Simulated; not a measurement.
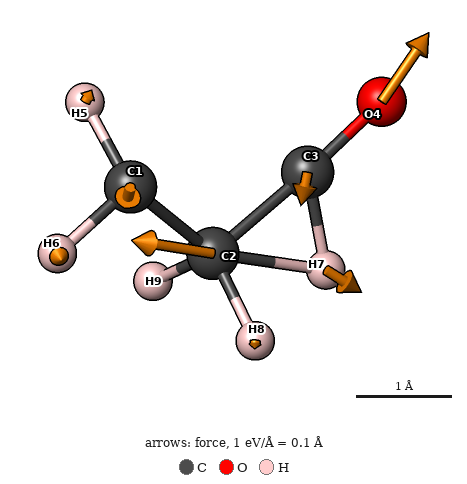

Starting geometry of C$_{3}$H$_{5}$O (charge +1) with the computed forces as orange arrows. Style: ball-and-stick. Shown at a tilt.

The run was meant to prepare an end point of a later path (hydrogen shift) calculation, from a guessed geometry; whether the relaxed structure still is that end point isn't judged here.

Level of theory: RKS PBE-D4/def2-SVP.

Input
```yaml
crystal:
  periodic: [false, false, false]
  atoms:
    - { symbol: C, position_ang: [-0.49523, 0.50646, -0.70939] }
    - { symbol: C, position_ang: [-0.14013, -0.36849, 0.52673] }
    - { symbol: C, position_ang: [1.23149, -0.47364, 0.64786] }
    - { symbol: O, position_ang: [2.34578, -0.5162, 0.68485] }
    - { symbol: H, position_ang: [-0.12061, 0.06329, -1.62753] }
    - { symbol: H, position_ang: [-1.57839, 0.56748, -0.772] }
    - { symbol: H, position_ang: [0.72052, -0.78758, 1.55805] }
    - { symbol: H, position_ang: [-0.56206, 0.07952, 1.43947] }
    - { symbol: H, position_ang: [-0.58315, -1.37051, 0.41891] }
total_charge: 1
basis:
  gaussian: { orbitals: def2-SVP }
hamiltonian:
  xc: pbe
  dispersion: d4
relax:
  f_tol: 0.02
  max_steps: 50
```

Run as
```bash
dft run input.yaml --threads 1 --pin off --max-ram 2048MiB --backend cpu --events-out ev --progress --plain --runs-dir out
```

Q: What follows when this structure is relaxed?

A: It isn't relaxed: the largest force vector, on C2, is 10.39 eV/Å. The final displacements have little in common with the starting forces (cosine between the two patterns 0.04). The atom that moves furthest after the best rigid fit is H7 (1.51 Å). Largest moves by element: H 1.51 Å, O 0.62 Å, C 0.46 Å. Some distances before and after: C2–H7 1.407 → 2.425 Å, C2–C3 1.381 → 1.780 Å, C1–C2 1.556 → 1.396 Å, C3–O4 1.116 → 1.169 Å. Bond angles that change, for instance: C2–C3–O4 176.2° → 116.7°, C2–C3–H7 68.3° → 111.6°, O4–C3–H7 115.4° → 131.4°. After 25 accepted moves (29 points after the start) the energy has fallen by 130.0 kcal/mol. Largest force component: 8.9 eV/Å at the start, 0.017 eV/Å at the end. The line search rejected the trial steps at points 14, 20, 23, 26 of the run, counted from 0. The run took 31 s on 1 thread of Intel(R) Xeon(R) 6975P-C (Granite Rapids), with other jobs on the host, peak memory 0.15 GiB.
